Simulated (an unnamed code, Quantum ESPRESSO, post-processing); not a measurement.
# NaF(001): dielectric constant from slabs in a field, part 5 of 7

How well do thin films like NaF(001), 5 layers screen a field, with the ions clamped and free?

Quantum ESPRESSO 7.5; plane-wave DFT, PBE, GBRV ultrasoft pseudopotentials; geometry by the unnamed code with PAW datasets.

So far. Step 6 (Electrostatic potential, 5 layers): The slope in the vacuum is 0.100 eV/Å for an applied 0.10 V/Å, as it should be. Step 7 (Clamped-ion dielectric constant from the field inside …): ε = 0.1000 / 0.0537 = 1.86.

## (10) Relaxation with pw.x, 5 layers: ions relaxed in a field of 0.1 V/Å

Then it is relaxed in the field: cations and anions move against each other.

Contents of n5.r1.in:

```
&control
  prefix = 'n5.r1'
  outdir = './out'
  pseudo_dir = './pseudo'
  nstep = 30
  forc_conv_thr = 5e-05
  calculation = 'relax'
  tefield = .true.
  dipfield = .true.
  etot_conv_thr = 1e-07
/
&system
  ibrav = 0
  nat = 10
  ntyp = 2
  ecutwfc = 40
  ecutrho = 200
  occupations = 'fixed'
  edir = 3
  emaxpos = 0.97
  eopreg = 0.04
  eamp = 0.00194469
/
&electrons
  conv_thr = 1e-10
  mixing_beta = 0.5
  electron_maxstep = 120
/
&ions
/
ATOMIC_SPECIES
  Na  22.9898  na_pbe_v1.5.uspp.F.UPF
  F   18.9984  f_pbe_v1.4.uspp.F.UPF
CELL_PARAMETERS angstrom
  3.32340187160000 0.00000000000000 0.00000000000000
  0.00000000000000 3.32340187160000 0.00000000000000
  0.00000000000000 0.00000000000000 25.40000000000000
ATOMIC_POSITIONS crystal
  Na  -0.000000000000 0.000000000000 0.315643956391
  F   0.500000000000 0.500000000000 0.314643257751
  Na  0.500000000000 0.500000000000 0.407349630328
  F   -0.000000000000 0.000000000000 0.407508276429
  Na  0.000000000000 0.000000000000 0.499999995190
  F   0.500000000000 0.500000000000 0.500000004652
  Na  0.500000000000 0.500000000000 0.592650361079
  F   0.000000000000 0.000000000000 0.592491731327
  Na  0.000000000000 0.000000000000 0.684356030873
  F   0.500000000000 0.500000000000 0.685356755981
K_POINTS automatic
  8 8 1 0 0 0
```

The run is started by

```sh
$ OMP_NUM_THREADS=1 mpirun -n 8 pw.x -nk 4 -in n5.r1.in > n5.r1.out
```

Numbers of over 12 decimals in the logs are rounded to 6 here.

The log of the run:

```text
[banner, memory and clock lines left out]
Program PWSCF v.7.5 starts
[citation notice left out]

[...]
bravais-lattice index     =            0
     lattice parameter (alat)  =       6.2803  a.u.
     unit-cell volume          =    1893.1980 (a.u.)^3
     number of atoms/cell      =           10
     number of atomic types    =            2
     number of electrons       =        80.00
     number of Kohn-Sham states=           40
     kinetic-energy cutoff     =      40.0000  Ry
     charge density cutoff     =     200.0000  Ry
     scf convergence threshold =      1.0E-10
     mixing beta               =       0.5000
     number of iterations used =            8  plain     mixing
     energy convergence thresh.=      1.0E-07
     force convergence thresh. =      5.0E-05
     Exchange-correlation=  SLA  PW   PBX  PBC
                           (   1   4   3   4   0   0   0)
     nstep                     =           30

[...]
PseudoPot. # 1 for Na read from file:
     ./pseudo/na_pbe_v1.5.uspp.F.UPF
     Pseudo is Ultrasoft, Zval =  9.0
     Generated by new atomic code, or converted to UPF format
     Using radial grid of  819 points,  5 beta functions with:
                l(1) =   0
                l(2) =   0
                l(3) =   1
                l(4) =   1
                l(5) =   2
     Q(r) pseudized with  8 coefficients,  rinner =    1.250   1.250   1.250
                                                       1.250   1.250

     PseudoPot. # 2 for F  read from file:
     ./pseudo/f_pbe_v1.4.uspp.F.UPF
     Pseudo is Ultrasoft, Zval =  7.0
     Generated by new atomic code, or converted to UPF format
     Using radial grid of  799 points,  4 beta functions with:
                l(1) =   0
                l(2) =   0
                l(3) =   1
                l(4) =   1
     Q(r) pseudized with  8 coefficients,  rinner =    0.950   0.950   0.950

     atomic species   valence    mass     pseudopotential
     Na                9.00    22.98980     Na( 1.00)
     F                 7.00    18.99840     F ( 1.00)

     No symmetry found

[...]
number of k points=    34
[...]
Dense  grid:    90245 G-vectors     FFT dimensions: (  30,  30, 225)

     Smooth grid:    64785 G-vectors     FFT dimensions: (  25,  25, 200)

     Initial potential from superposition of free atoms

     starting charge      79.9685, renormalised to      80.0000

     negative rho (up, down):  5.922E-04 0.000E+00

     Adding external electric field

     Computed dipole along edir(3) :
        Dipole               -0.0000 Ry au,         -0.0000 Debye
        Dipole field         -0.0000 Ry au,

        E field amplitude [Ha a.u.]:  1.9447E-03
        Potential amp.        0.1792 Ry
        Total length         46.0791 bohr

     Starting wfcs are   45 randomized atomic wfcs

     Self-consistent Calculation

     iteration #  1     ecut=    40.00 Ry     beta= 0.50
     Davidson diagonalization with overlap
     ethr =  1.00E-02,  avg # of iterations =  1.0

     negative rho (up, down):  2.264E-04 0.000E+00

     Adding external electric field

     Computed dipole along edir(3) :
        Dipole                0.0327 Ry au,          0.0831 Debye
        Dipole field          0.0002 Ry au,

        E field amplitude [Ha a.u.]:  1.9447E-03
        Potential amp.        0.1592 Ry
        Total length         46.0791 bohr

     total energy              =    -720.52779077 Ry
     estimated scf accuracy    <       1.34700824 Ry

     iteration #  2     ecut=    40.00 Ry     beta= 0.50
[...]
negative rho (up, down):  1.154E-04 0.000E+00

[...]
Dipole                0.0538 Ry au,          0.1369 Debye
[...]
E field amplitude [Ha a.u.]:  1.9447E-03
[...]
total energy              =    -720.94452022 Ry
     estimated scf accuracy    <       0.31902806 Ry

     iteration #  3     ecut=    40.00 Ry     beta= 0.50
[...]
negative rho (up, down):  1.433E-04 0.000E+00

[...]
Dipole                0.0745 Ry au,          0.1895 Debye
[...]
E field amplitude [Ha a.u.]:  1.9447E-03
[...]
total energy              =    -720.98108575 Ry
     estimated scf accuracy    <       0.01811488 Ry

     iteration #  4     ecut=    40.00 Ry     beta= 0.50
[...]
negative rho (up, down):  1.816E-04 0.000E+00

[...]
Dipole                0.0658 Ry au,          0.1672 Debye
[...]
E field amplitude [Ha a.u.]:  1.9447E-03
[...]
total energy              =    -720.98294826 Ry
     estimated scf accuracy    <       0.00542487 Ry

     iteration #  5     ecut=    40.00 Ry     beta= 0.50
[...]
negative rho (up, down):  2.018E-04 0.000E+00

[...]
Dipole                0.0645 Ry au,          0.1639 Debye
[...]
E field amplitude [Ha a.u.]:  1.9447E-03
[...]
total energy              =    -720.98452398 Ry
     estimated scf accuracy    <       0.00036974 Ry

     iteration #  6     ecut=    40.00 Ry     beta= 0.50
[...]
negative rho (up, down):  2.018E-04 0.000E+00

[...]
Dipole                0.0667 Ry au,          0.1695 Debye
[...]
E field amplitude [Ha a.u.]:  1.9447E-03
[...]
total energy              =    -720.98435098 Ry
     estimated scf accuracy    <       0.00030807 Ry

[...]
iteration # 11     ecut=    40.00 Ry     beta= 0.50
[...]
negative rho (up, down):  2.144E-04 0.000E+00

[...]
Dipole                0.0663 Ry au,          0.1685 Debye
[...]
E field amplitude [Ha a.u.]:  1.9447E-03
[...]
total energy              =    -720.98445313 Ry
[...]
E field amplitude [Ha a.u.]:  1.9447E-03
[...]
total energy              =    -720.98445313 Ry
     estimated scf accuracy    <          2.0E-10 Ry

     iteration # 14     ecut=    40.00 Ry     beta= 0.50
[...]
negative rho (up, down):  2.146E-04 0.000E+00

[...]
Dipole                0.0663 Ry au,          0.1685 Debye
[...]
E field amplitude [Ha a.u.]:  1.9447E-03
[...]
End of self-consistent calculation

          k = 0.0000 0.0000 0.0000 (  8033 PWs)   bands (ev):

   -51.1891 -50.7739 -50.6963 -50.6486 -50.5207 -23.2452 -23.0689 -23.0689
   -22.9188 -22.8557 -22.7240 -22.6815 -22.6815 -22.6487 -22.5765 -22.5765
   -22.5543 -22.5543 -22.4260 -22.4260 -22.4139 -22.3109 -22.1843 -22.0882
   -21.8225  -4.6513  -4.3953  -4.0641  -3.8698  -3.8698  -3.7438  -3.6875
    -3.6875  -3.6029  -3.6029  -3.4763  -3.4763  -3.3756  -3.1452  -3.1452

          k = 0.0000 0.1250 0.0000 (  8085 PWs)   bands (ev):

   -51.1886 -50.7734 -50.6958 -50.6481 -50.5202 -23.2571 -23.1588 -23.0672
   -22.9345 -22.9052 -22.8152 -22.7141 -22.6797 -22.6541 -22.6398 -22.5747
   -22.5526 -22.5059 -22.4982 -22.4245 -22.3046 -22.2317 -22.1013 -22.0025
   -21.7598  -4.6242  -4.4185  -4.1568  -3.9573  -3.8654  -3.8471  -3.7618
    -3.6911  -3.6879  -3.6127  -3.5718  -3.4882  -3.3638  -3.2607  -3.1541

[...]
highest occupied level (ev):    -3.1452

!    total energy              =    -720.98445313 Ry
     estimated scf accuracy    <          1.5E-11 Ry

     The total energy is the sum of the following terms:
     one-electron contribution =   -5299.72368664 Ry
     hartree contribution      =    2671.07436029 Ry
     xc contribution           =    -119.26546932 Ry
     ewald contribution        =    2026.93057120 Ry
     electric field correction =      -0.00022866 Ry

     convergence has been achieved in  14 iterations

     Forces acting on atoms (cartesian axes, Ry/au):

     atom    1 type  1   force =     0.00000000    0.00000000    0.00117318
     atom    2 type  2   force =     0.00000000    0.00000000   -0.00262280
     atom    3 type  1   force =     0.00000000   -0.00000000    0.00206268
     atom    4 type  2   force =    -0.00000000    0.00000000   -0.00215140
     atom    5 type  1   force =     0.00000000   -0.00000000    0.00212542
     atom    6 type  2   force =    -0.00000000    0.00000000   -0.00212240
     atom    7 type  1   force =    -0.00000000   -0.00000000    0.00217152
     atom    8 type  2   force =    -0.00000000   -0.00000000   -0.00208106
     atom    9 type  1   force =    -0.00000000    0.00000000    0.00306667
     atom   10 type  2   force =     0.00000000    0.00000000   -0.00162180

     Total force =     0.006873     Total SCF correction =     0.000003

     BFGS Geometry Optimization
     Energy error            =      4.7E-05 Ry
     Gradient error          =      3.1E-03 Ry/Bohr

     number of scf cycles    =   1
     number of bfgs steps    =   0

     energy             new  =    -720.9844531290 Ry

     new trust radius        =       0.0030666683 bohr
     new conv_thr            =            1.0E-10 Ry

ATOMIC_POSITIONS (crystal)
Na               0.0000000002        0.0000000003        0.3156683982
F                0.5000000002        0.5000000002        0.3145886149
Na               0.5000000003        0.4999999999        0.4073926036
F               -0.0000000001        0.0000000002        0.4074634547
Na               0.0000000001       -0.0000000001        0.5000442756
F                0.4999999998        0.5000000000        0.4999557871
Na               0.4999999998        0.4999999995        0.5926956020
F               -0.0000000001       -0.0000000001        0.5924483750
Na              -0.0000000001        0.0000000001        0.6844199211
F                0.5000000001        0.5000000000        0.6853229677

[...]
NEW-OLD atomic charge density approx. for the potential

     negative rho (up, down):  2.128E-04 0.000E+00

     Adding external electric field

     Computed dipole along edir(3) :
        Dipole                0.0664 Ry au,          0.1687 Debye
        Dipole field          0.0004 Ry au,

        E field amplitude [Ha a.u.]:  1.9447E-03
        Potential amp.        0.1386 Ry
        Total length         46.0791 bohr

[...]
!    total energy              =    -720.98449541 Ry
[...]
Total force =     0.005451     Total SCF correction =     0.000020
[...]
number of bfgs steps    =   1
[...]
energy             new  =    -720.9844954077 Ry
[...]
new trust radius        =       0.0033733351 bohr
[...]
!    total energy              =    -720.98452856 Ry
[...]
Total force =     0.004055     Total SCF correction =     0.000020
[...]
number of bfgs steps    =   2
[...]
energy             new  =    -720.9845285608 Ry
[...]
new trust radius        =       0.0050600027 bohr
[...]
!    total energy              =    -720.98463796 Ry
[...]
Total force =     0.000213     Total SCF correction =     0.000003
[...]
number of bfgs steps    =  19
[...]
energy             new  =    -720.9846379568 Ry
[...]
new trust radius        =       0.0014694720 bohr
[...]
Self-consistent Calculation

     iteration #  1     ecut=    40.00 Ry     beta= 0.50
     Davidson diagonalization with overlap
     ethr =  1.00E-06,  avg # of iterations =  2.0

     Threshold (ethr) on eigenvalues was too large:
     Diagonalizing with lowered threshold

     Davidson diagonalization with overlap
     ethr =  4.13E-10,  avg # of iterations =  3.0

     negative rho (up, down):  2.158E-04 0.000E+00

     Adding external electric field

     Computed dipole along edir(3) :
        Dipole                0.1229 Ry au,          0.3125 Debye
        Dipole field          0.0008 Ry au,

        E field amplitude [Ha a.u.]:  1.9447E-03
        Potential amp.        0.1040 Ry
        Total length         46.0791 bohr

     total energy              =    -720.98463814 Ry
     estimated scf accuracy    <       0.00000029 Ry

[...]
iteration #  7     ecut=    40.00 Ry     beta= 0.50
[...]
negative rho (up, down):  2.182E-04 0.000E+00

[...]
Dipole                0.1230 Ry au,          0.3126 Debye
[...]
E field amplitude [Ha a.u.]:  1.9447E-03
[...]
End of self-consistent calculation

          k = 0.0000 0.0000 0.0000 (  8033 PWs)   bands (ev):

   -51.0152 -50.8912 -50.7051 -50.6613 -50.6141 -23.0852 -22.9633 -22.8948
   -22.8948 -22.8577 -22.7701 -22.7701 -22.7647 -22.6632 -22.6128 -22.6128
   -22.5659 -22.5659 -22.5172 -22.5172 -22.4079 -22.2401 -22.1722 -22.1016
   -21.9849  -4.5978  -4.3916  -4.0365  -3.7909  -3.7909  -3.6972  -3.6758
    -3.6758  -3.5291  -3.5291  -3.4750  -3.4409  -3.4409  -3.3182  -3.3182

          k = 0.0000 0.1250 0.0000 (  8085 PWs)   bands (ev):

   -51.0147 -50.8907 -50.7045 -50.6608 -50.6136 -23.1043 -22.9918 -22.9844
   -22.9030 -22.8931 -22.8466 -22.8011 -22.7684 -22.6907 -22.6493 -22.6108
   -22.5799 -22.5642 -22.5566 -22.5160 -22.2563 -22.1437 -22.0926 -22.0379
   -21.9266  -4.5664  -4.4101  -4.1273  -3.9143  -3.8016  -3.7854  -3.7209
    -3.6761  -3.6168  -3.5379  -3.5343  -3.4999  -3.4532  -3.4032  -3.3287

[...]
-21.6855  -4.7842  -4.7630  -4.6060
```

Numbers from this step:

| Item | Value |
| --- | --- |
| free energy | -9809.4957 eV |
| dipole along the normal | 0.06496 e·Å |
| valence top, on the run's zero | -3.317 eV |

Against the field-free geometry the cations move by +0.0054 Å and the anions by -0.0054 Å along the field, on average.

## (11) Potential by pp.x, 5 layers

Contents of n5.r1.pot.in:

```
&inputpp
  prefix = 'n5.r1'
  outdir = './out'
  filplot = 'n5.r1.pot.dat'
  plot_num = 11
/
```

The run is started by

```sh
$ OMP_NUM_THREADS=1 mpirun -n 8 pp.x -in n5.r1.pot.in > n5.r1.pot.out
```

This step gave:

- slope of the potential above: 0.09982 eV/Å
- upper vacuum line continued to the top atoms, over the valence top: 6.673 eV
- slope of the potential below: 0.1001 eV/Å

The slope in the vacuum is 0.100 eV/Å for an applied 0.10 V/Å, as it should be.

## (12) Relaxed-ion response of the slab in a field, 5 layers

Read from the output:

```
change of slope in the vacuum : 0.09998 eV/Å
polarisability a cell         : 9.355 Å³
sheet polarisability 4πα/A    : 10.64 Å
change of slope inside        : 0.02227 eV/Å
dielectric constant           : 4.489
```

Running mean over one layer period, set to zero at the slab's centre. Table of change of the potential energy, second field less first by z:

```tsv
z (Å)	change of the potential energy, second field less first (eV)
0.0	-0.157
2.5	-0.486
5.0	-0.236
7.5	-0.0746
10.0	-0.0496
12.5	-0.00230
15.0	0.0450
17.5	0.0712
20.0	0.201
22.5	0.450
25.0	0.0538
```

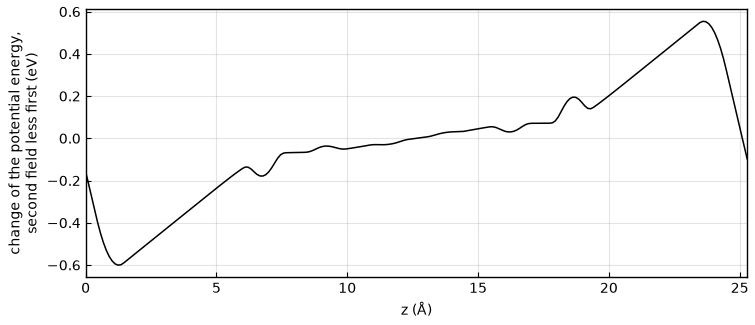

Change of the potential energy, second field less first, plotted against z.

With free ions the inner slope is small and wavy, so this ratio hangs on the window of the fit and is not taken as the result.

ε = 0.1000 / 0.0223 = 4.49.

## (13) Geometry from the unnamed code, 9 layers

Level of this step: plane-wave DFT, PBE, unnamed-code PAW (unnamed code).

System of this step: NaF(001), 9 layers. The cell holds 18 atoms: 9 Na and 9 F. Cell: a = 3.323 Å, b = 3.323 Å, c = 34.800 Å, α = 90.0°, β = 90.0°, γ = 90.0°. It derives from NaF. Vacuum lies along c.

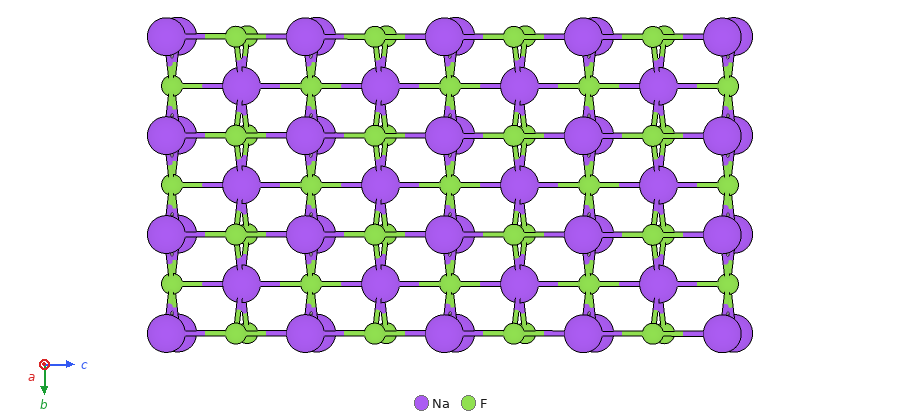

The cell of this step (sodium purple, fluorine green). 1×3×1 cells are drawn. Some periodic images of atoms are drawn too.

Contents of input.yaml:

```yaml
crystal:
  lattice:
    - [3.3234018716, 0.0, 0.0]
    - [0.0, 3.3234018716, 0.0]
    - [0.0, 0.0, 34.8]
  atoms:
    - { symbol: Na, position: [0.0, 0.0, 0.2298850575] }
    - { symbol: F, position: [0.5, 0.5, 0.2298850575] }
    - { symbol: Na, position: [0.5, 0.5, 0.2974137931] }
    - { symbol: F, position: [0.0, 0.0, 0.2974137931] }
    - { symbol: Na, position: [0.0, 0.0, 0.3649425287] }
    - { symbol: F, position: [0.5, 0.5, 0.3649425287] }
    - { symbol: Na, position: [0.5, 0.5, 0.4324712644] }
    - { symbol: F, position: [0.0, 0.0, 0.4324712644] }
    - { symbol: Na, position: [0.0, 0.0, 0.5] }
    - { symbol: F, position: [0.5, 0.5, 0.5] }
    - { symbol: Na, position: [0.5, 0.5, 0.5675287356] }
    - { symbol: F, position: [0.0, 0.0, 0.5675287356] }
    - { symbol: Na, position: [0.0, 0.0, 0.6350574713] }
    - { symbol: F, position: [0.5, 0.5, 0.6350574713] }
    - { symbol: Na, position: [0.5, 0.5, 0.7025862069] }
    - { symbol: F, position: [0.0, 0.0, 0.7025862069] }
    - { symbol: Na, position: [0.0, 0.0, 0.7701149425] }
    - { symbol: F, position: [0.5, 0.5, 0.7701149425] }
kpoints:
  mp_grid: { grid: [8, 8, 1] }
hamiltonian:
  xc: pbe
scf:
  occupations: { method: fixed }
  convergence: { dr2_threshold: 1.0e-09 }
efield:
  axis: 3
  dipole_correction: true
  ramp_position: 0.97
  ramp_width: 0.04
relax:
  f_tol: 0.003
output:
  write_potential: true
  write_density: true
  volumetric_format: npy
```

The run is started by

```sh
$ dft run input.yaml --threads 8 --pin off --max-ram 16384MiB --backend cpu --events-out ev --progress --plain --runs-dir out
```

The log of the run:

```text
[...]
Crystal: 18 atoms, lattice volume = 384.366 Å³
Basis set: ecut = 420 eV, 7597 PW (Γ), exchange–correlation on 48×48×480 points (8 copies of the dense FFT grid, shifted against one another)
Bands: 90, of which v1, the nominal top of the filled ones, is band 72 counted from 1 (71 counted from 0)
Symmetry: 8 space group operations
k-points: 15 of 64
[...]
- { symbol: F, position: [0.5, 0.5, 0.500000] }
    - { symbol: Na, position: [0.5, 0.5, 0.567558] }
    - { symbol: F, position: [0, 0.0, 0.567553] }
    - { symbol: Na, position: [0, 0.0, 0.635097] }
    - { symbol: F, position: [0.5, 0.5, 0.635122] }
    - { symbol: Na, position: [0.5, 0.5, 0.702742] }
    - { symbol: F, position: [0, 0.0, 0.702617] }
    - { symbol: Na, position: [0, 0.0, 0.769670] }
    - { symbol: F, position: [0.5, 0.5, 0.770402] }
[key lines of the parts left out:]
SCF converged after 5 iterations
Free energy (F): -20676.508343 eV
Fermi energy:    -2.203480 eV
Dipole field:    D = 0.000002 V/Å  (p = 0.000005 e·Å, saw-weighted, corrected)
Work function:   Φ+ = 6.8076 eV   Φ− = 6.8076 eV
```

Wall time 17 s (8 threads); peak memory 1.6 GiB.

Relaxation path:

```tsv
step	energy less that of the first step (eV)	largest force component (eV/Å)
1	0.0000	0.0929
2	-0.0021	0.0287
3	-0.0022	0.0071
4	-0.0023	0.0002
```

The atoms that moved most (Å):

```tsv
atom	dx	dy	dz	length
Na17	0.000	0.000	-0.015	0.015
Na1	0.000	0.000	0.015	0.015
F18	0.000	0.000	0.010	0.010
F2	0.000	0.000	-0.010	0.010
Na3	0.000	0.000	-0.005	0.005
Na15	0.000	0.000	0.005	0.005
```

This step gave:

* free energy: -20676.5083 eV
* gap by band count: 5.695 eV
* dipole along the normal: 5.21e-6 e·Å
* valence top, on the run's zero: -2.203 eV
* vacuum level at the upper face over the valence top of the mesh: 6.808 eV
* vacuum level at the lower face over the valence top of the mesh: 6.808 eV

(Continued in part 6 of 7.)

[Logs are printed without paths, hosts, clocks, repeated set-up lines and the standing remarks that a program may print on its own settings, such as how far it seeks lower states.]

[Hosts, paths, dates, database ids (printed as entryN), source tags and the programs' standing remarks are cut or masked in the printed files.]

[Maps of the electrostatic potential energy from the unnamed code leave out the sawtooth potential of an applied field or a dipole correction, so their vacuum need not be flat; planar profiles and work functions include it.]
